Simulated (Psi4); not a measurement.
# Run report: GeH₂F, excited-state calculation

- system: GeH₂F, multiplicity 2, SMILES [F][GeH2]
- method: TDA (SVWN-RPA)/aug-pcseg-0, UKS (Psi4 1.11)

A bond length was changed on purpose from its optimised value.

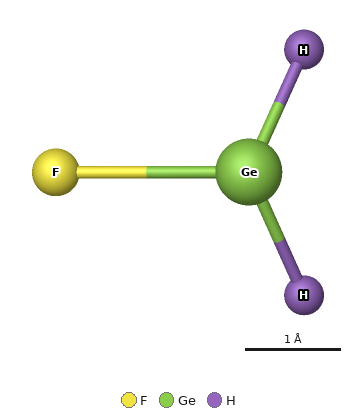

Figure 1. The input geometry (ball-and-stick view, seen on its broad side). Sticks mark near contacts. Bond lengths as drawn: F–Ge 2.09 Å and Ge–H 1.55 Å.

### Input (job.py)
```python
import psi4

psi4.set_memory('1600 MB')
psi4.set_num_threads(1)
psi4.set_output_file('psi4.out', False)

geom = psi4.geometry("""
0 2
F      0.19785433    -1.24313743     3.36715369
Ge     0.57768928    -0.42178687    -0.48584859
H     -2.03863654    -0.99739745    -1.66673844
H      1.30466692     2.41129054    -0.61057051
units bohr
symmetry c1
""")

options = {'basis': 'aug-pcseg-0', 'reference': 'uks', 'scf_type': 'df', 'tdscf_states': 4, 'tdscf_tda': True}
psi4.set_options(options)

E, wfn = psi4.energy("TD-SVWN", return_wfn=True)
print('E =', round(E, 9))
```

Command:
```bash
python job.py
```

### Log
```
Psi4 1.11 release

   => Loading Basis Set <=

    Name: AUG-PCSEG-0
    Role: ORBITAL
    Keyword: BASIS

         ---------------------------------------------------------
                                   SCF
                              UKS Reference
                        1 Threads,   1525 MiB Core
         ---------------------------------------------------------

  ==> Geometry <==

    Molecular point group: c1
    Full point group: C1

    Geometry (in Bohr), charge = 0, multiplicity = 2:

       Center              X                  Y                   Z               Mass
    ------------   -----------------  -----------------  -----------------  -----------------
         F           -0.283765347484    -0.680947283394     3.095801167937    18.998403162730
         GE           0.096069602516     0.140403276606    -0.757201112063    73.921177761000
         H           -2.520256217484    -0.435207303394    -1.938090962063     1.007825032230
         H            0.823047242516     2.973480686606    -0.881923032063     1.007825032230

  Running in c1 symmetry.

  Rotational constants: A =      3.78970  B =      0.24507  C =      0.23714 [cm^-1]
  Rotational constants: A = 113612.22020  B =   7346.87386  C =   7109.14724 [MHz]
  Nuclear repulsion =   98.097046850953177

  Charge       = 0
  Multiplicity = 2
  Electrons    = 43
  Nalpha       = 22
  Nbeta        = 21

  ==> Algorithm <==

  SCF Algorithm Type is DF.
  DIIS enabled.
  MOM disabled.
  Fractional occupation disabled.
  Guess Type is SAD.
  Energy threshold   = 1.00e-06
  Density threshold  = 1.00e-06
  Integral threshold = 1.00e-12

  ==> Primary Basis <==

  Basis Set: AUG-PCSEG-0
    Blend: AUG-PCSEG-0
    Number of shells: 25
    Number of basis functions: 45
    Number of Cartesian functions: 46
    Spherical Harmonics?: true
    Max angular momentum: 2

  ==> DFT Potential <==

   => LibXC <=

    Version 7.1.2

   => Composite Functional: SVWN <=

    Slater exchange
    Vosko, Wilk & Nusair (VWN5_RPA)

    Deriv               =              1
    GGA                 =          FALSE
    Meta                =          FALSE

    Exchange Hybrid     =          FALSE
    MP2 Hybrid          =          FALSE

   => Exchange Functionals <=

    1.0000         XC_LDA_X

   => Correlation Functionals <=

    1.0000   XC_LDA_C_VWN_RPA

   => LibXC Density Thresholds  <==

    XC_LDA_C_VWN_RPA:  1.00E-15
    XC_LDA_X:  1.00E-15

   => Molecular Quadrature <=

    Radial Scheme          =       TREUTLER
    Pruning Scheme         =           NONE
    Nuclear Scheme         =       TREUTLER

    Blocking Scheme        =         OCTREE
    BS radius alpha        =              1
    Pruning alpha          =              1
    Radial Points          =             75
    Spherical Points       =            302
    Total Points           =          88557
    Total Blocks           =            716
    Max Points             =            256
    Max Functions          =             44
    Weights Tolerance      =       1.00E-15

   => Loading Basis Set <=

    Name: (AUG-PCSEG-0 AUX)
    Role: JKFIT
    Keyword: DF_BASIS_SCF

  ==> Integral Setup <==

  DFHelper Memory: AOs need 0.007 GiB; user supplied 1.095 GiB.
  SCF_SUBTYPE=INCORE selected. In-core MEM_DF algorithm will be used.
  Using in-core AOs.

  ==> MemDFJK: Density-Fitted J/K Matrices <==

    J tasked:                   Yes
    K tasked:                    No
    wK tasked:                   No
    Memory [MiB]:              1120
    Algorithm:                 Core
    Schwarz Cutoff:           1E-12
    Mask sparsity (%):       1.3827
    Fitting Condition:        1E-10

   => Auxiliary Basis Set <=

  Basis Set: (AUG-PCSEG-0 AUX)
    Blend: DEF2-UNIVERSAL-JKFIT
    Number of shells: 97
    Number of basis functions: 379
    Number of Cartesian functions: 504
    Spherical Harmonics?: true
    Max angular momentum: 5

  Cached 100.0% of DFT collocation blocks in 0.023 [GiB].

  Minimum eigenvalue in the overlap matrix is 3.7001250877E-03.
  Reciprocal condition number of the overlap matrix is 6.7674950765E-04.
    Using symmetric orthogonalization.

  ==> Pre-Iterations <==

  SCF Guess: Superposition of Atomic Densities via on-the-fly atomic UHF (no occupation information).

   -------------------------
    Irrep   Nso     Nmo
   -------------------------
     A         45      45
   -------------------------
    Total      45      45
   -------------------------

  ==> Iterations <==

                           Total Energy        Delta E     RMS |[F,P]|

   @DF-UKS iter SAD: -2168.76586314817223   -2.16877e+03   0.00000e+00
   @DF-UKS iter   1: -2171.66541582438003   -2.89955e+00   2.57317e-02 ADIIS/DIIS
   @DF-UKS iter   2: -2171.91523793704664   -2.49822e-01   1.67033e-02 ADIIS/DIIS
   @DF-UKS iter   3: -2172.23170361515258   -3.16466e-01   7.95376e-03 ADIIS/DIIS
   @DF-UKS iter   4: -2172.25179401909509   -2.00904e-02   7.04040e-03 ADIIS/DIIS
   @DF-UKS iter   5: -2172.28912312273042   -3.73291e-02   5.87313e-04 ADIIS/DIIS
   @DF-UKS iter   6: -2172.28971558496323   -5.92462e-04   1.02342e-04 ADIIS/DIIS
   @DF-UKS iter   7: -2172.28972510103267   -9.51607e-06   7.52191e-05 DIIS
   @DF-UKS iter   8: -2172.28973061254555   -5.51151e-06   3.01525e-06 DIIS
   @DF-UKS iter   9: -2172.28973062447267   -1.19271e-08   4.21850e-07 DIIS
  Energy and wave function converged.

  ==> Post-Iterations <==

   Electrons on quadrature grid:
      Nalpha   =   22.0000019152 ; deviation = 1.915e-06
      Nbeta    =   21.0000017322 ; deviation = 1.732e-06
      Ntotal   =   43.0000036474 ; deviation = 3.647e-06

   @Spin Contamination Metric:   3.957686261E-04
   @S^2 Expected:                7.500000000E-01
   @S^2 Observed:                7.503957686E-01
   @S   Expected:                5.000000000E-01
   @S   Observed:                5.000000000E-01

    Orbital Energies [Eh]
    ---------------------

    Alpha Occupied:

       1A   -396.129887     2A    -48.590523     3A    -43.793766
       4A    -43.792360     5A    -43.790968     6A    -24.082125
       7A     -5.904919     8A     -4.251840     9A     -4.248551
      10A     -4.246022    11A     -1.164779    12A     -1.161589
      13A     -1.161354    14A     -1.158793    15A     -1.157658
      16A     -1.001454    17A     -0.560697    18A     -0.389762
      19A     -0.379040    20A     -0.333599    21A     -0.318797
      22A     -0.252542

    Alpha Virtual:

      23A     -0.138274    24A     -0.054937    25A     -0.018893
      26A      0.007443    27A      0.020888    28A      0.028358
      29A      0.046837    30A      0.079912    31A      0.096828
      32A      0.232978    33A      0.252356    34A      0.253455
      35A      0.314191    36A      0.364664    37A      0.640533
      38A      0.650043    39A      0.728398    40A      0.750545
      41A      0.784472    42A      1.714150    43A      1.970600
      44A      1.977286    45A      1.984649

    Beta Occupied:

       1A   -396.128433     2A    -48.589453     3A    -43.792759
       4A    -43.790410     5A    -43.790035     6A    -24.079219
       7A     -5.902928     8A     -4.249978     9A     -4.245199
      10A     -4.244470    11A     -1.161947    12A     -1.158580
      13A     -1.157314    14A     -1.155413    15A     -1.153826
      16A     -0.996269    17A     -0.546535    18A     -0.378590
      19A     -0.371952    20A     -0.325424    21A     -0.315018

    Beta Virtual:

      22A     -0.218656    23A     -0.126642    24A     -0.046581
      25A     -0.005991    26A      0.013822    27A      0.023537
      28A      0.036684    29A      0.050231    30A      0.083929
      31A      0.103324    32A      0.236238    33A      0.254435
      34A      0.257683    35A      0.318246    36A      0.378797
      37A      0.655064    38A      0.659883    39A      0.739196
      40A      0.769024    41A      0.796486    42A      1.718138
      43A      1.974523    44A      1.984314    45A      1.987384

    Final Occupation by Irrep:
              A
    DOCC [    21 ]
    SOCC [     1 ]
    NA   [    22 ]
    NB   [    21 ]

  @DF-UKS Final Energy: -2172.28973062447267

   => Energetics <=

    Nuclear Repulsion Energy =             98.0970468509531770
    One-Electron Energy =               -3226.2172324817079243
    Two-Electron Energy =                1042.8929889817018193
    DFT Exchange-Correlation Energy =     -87.0625339754198535
    Empirical Dispersion Energy =           0.0000000000000000
    VV10 Nonlocal Energy =                  0.0000000000000000
    Total Energy =                      -2172.2897306244726678

  UHF NO Occupations:
  HONO-2 :   20  A 1.9999509
  HONO-1 :   21  A 1.9998934
  HONO-0 :   22  A 1.0000000
  LUNO+0 :   23  A 0.0001066
  LUNO+1 :   24  A 0.0000491
  LUNO+2 :   25  A 0.0000233
  LUNO+3 :   26  A 0.0000102

Computation Completed

Properties will be evaluated at   0.000000,   0.000000,   0.000000 [a0]

Properties computed using the SCF density matrix

 Multipole Moments:

 ------------------------------------------------------------------------------------
     Multipole            Electronic (a.u.)      Nuclear  (a.u.)        Total (a.u.)
 ------------------------------------------------------------------------------------

 L = 1.  Multiply by 2.5417464519 to convert [e a0] to [Debye]
 Dipole X            :          1.2306178           -1.1768698            0.0537480
 Dipole Y            :         -0.4660253            0.9026527            0.4366274
 Dipole Z            :         -2.3909017            0.8117609           -1.5791408
 Magnitude           :                                                    1.6392736

 ------------------------------------------------------------------------------------

	total time  =          2 seconds =       0.03 minutes

******************************************************************************************
**********                               WARNING                                **********
**********       The names of excited state variables changed between 1.5       **********
**********     and 1.6. For a quick solution, remove the symmetry specifier     **********
**********   from the variable name. For full details, see 'Notes on Psivars'   **********
**********                        in the documentation.                         **********
******************************************************************************************

         ---------------------------------------------------------
                         TDSCF excitation energies
         ---------------------------------------------------------

  ==> Options <==

     Residual threshold  : 1.0000e-04
     Initial guess       : denominators
     Reference           : UHF
     Solver type         : TDA (Davidson)

  ==> Requested Excitations <==

      4 singlet states with A symmetry

  ==> Seeking the lowest 4 singlet states with A symmetry

                         Generalized Davidson Solver

  ==> Options <==

    Max number of iterations        = 60
    Eigenvector tolerance           = 1.0000e-04
    Max number of expansion vectors = 800

  => Iterations <=
                           Max[D[value]]     Max[|R|]   # vectors
  DavidsonSolver iter   1:   1.61494e-01  5.11720e-02     16
  DavidsonSolver iter   2:   2.77196e-03  1.00958e-02     20
  DavidsonSolver iter   3:   9.42482e-05  1.14443e-03     24
  DavidsonSolver iter   4:   1.52918e-06  1.26773e-04     28
  DavidsonSolver iter   5:   1.49690e-08  5.38103e-05     29      Converged

******************************************************************************************
**********                               WARNING                                **********
**********  Length-gauge rotatory strengths are **NOT** gauge-origin invariant  **********
******************************************************************************************

                                    Excitation Energy         Total Energy        Oscillator Strength             Rotatory Strength
     #   Sym: GS->ES (Trans)        au              eV              au          au (length)    au (velocity)    au (length)    au (velocity)
    ---- -------------------- --------------- --------------- --------------- --------------- --------------- --------------- ---------------
     1        A->A (1 A)       0.09786         2.66292        -2172.19187      0.0015          0.0011          0.0000          0.0000
     2        A->A (1 A)       0.11278         3.06881        -2172.17695      0.0016          0.0104         -0.0000          0.0000
     3        A->A (1 A)       0.12420         3.37955        -2172.16553      0.0226          0.0056          0.0000         -0.0000
     4        A->A (1 A)       0.15864         4.31682        -2172.13109      0.0068          0.0009          0.0000         -0.0000

Contributing excitations
Only contributions with abs(coeff) > 1.00e-01 will be printed:

Excited State    1 (1 A):   0.09786 au   465.60 nm f = 0.0015
Alpha orbitals:
  Sums of squares: Xssq =  2.984663e-03
Beta orbitals:
  Sums of squares: Xssq =  9.970153e-01
     21a (b) ->  22a (b)   -0.997627 (99.526%)

Excited State    2 (1 A):   0.11278 au   404.01 nm f = 0.0016
Alpha orbitals:
  Sums of squares: Xssq =  3.820453e-01
     22a (a) ->  23a (a)   -0.612155 (37.473%)
Beta orbitals:
  Sums of squares: Xssq =  6.179547e-01
     19a (b) ->  22a (b)    0.110239 ( 1.215%)
     20a (b) ->  22a (b)    0.777010 (60.374%)

Excited State    3 (1 A):   0.12420 au   366.87 nm f = 0.0226
Alpha orbitals:
  Sums of squares: Xssq =  6.303299e-01
     19a (a) ->  23a (a)    0.100636 ( 1.013%)
     22a (a) ->  23a (a)    0.783616 (61.405%)
Beta orbitals:
  Sums of squares: Xssq =  3.696701e-01
     19a (b) ->  22a (b)    0.117451 ( 1.379%)
     19a (b) ->  23a (b)    0.104358 ( 1.089%)
     20a (b) ->  22a (b)    0.584243 (34.134%)

Excited State    4 (1 A):   0.15864 au   287.21 nm f = 0.0068
Alpha orbitals:
  Sums of squares: Xssq =  4.512841e-02
     19a (a) ->  23a (a)   -0.195001 ( 3.803%)
Beta orbitals:
  Sums of squares: Xssq =  9.548716e-01
     19a (b) ->  22a (b)    0.964221 (92.972%)
     20a (b) ->  22a (b)   -0.121418 ( 1.474%)

******************************************************************************************
**********                               WARNING                                **********
**********       The names of excited state variables changed between 1.5       **********
**********     and 1.6. For a quick solution, remove the symmetry specifier     **********
**********   from the variable name. For full details, see 'Notes on Psivars'   **********
**********                        in the documentation.                         **********
******************************************************************************************
```

### Standard output
```
E = -2172.289730624
```

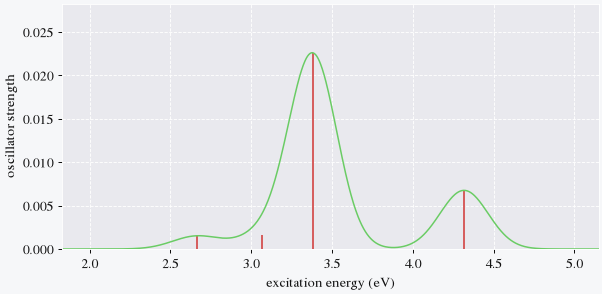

Figure 2. Computed excitations as sticks (degenerate states added up, dark ones marked on the axis), with a Gaussian envelope of 0.35 eV full width at half maximum, scaled to the tallest. Of the 4 states the lowest lies at 2.66 eV (f = 0.002); the strongest line is at 3.38 eV, or 367 nm (f = 0.023).

### Results in brief

```json
{"quantity": "outcome", "value": "converged"}
{"quantity": "total energy", "value": "−2172.289731 hartree"}
{"quantity": "basis functions", "value": "45"}
{"quantity": "⟨S²⟩", "value": "0.750"}
{"quantity": "dipole moment", "value": "4.17 D"}
{"quantity": "lowest excitation", "value": "2.66 eV"}
{"quantity": "hardware", "value": "1 thread of Intel Xeon @ 3.00GHz (Skylake/Cascade Lake), 12 GiB of memory available, shared host"}
{"quantity": "wall time", "value": "6.3 s"}
{"quantity": "peak memory", "value": "0.24 GiB"}
```
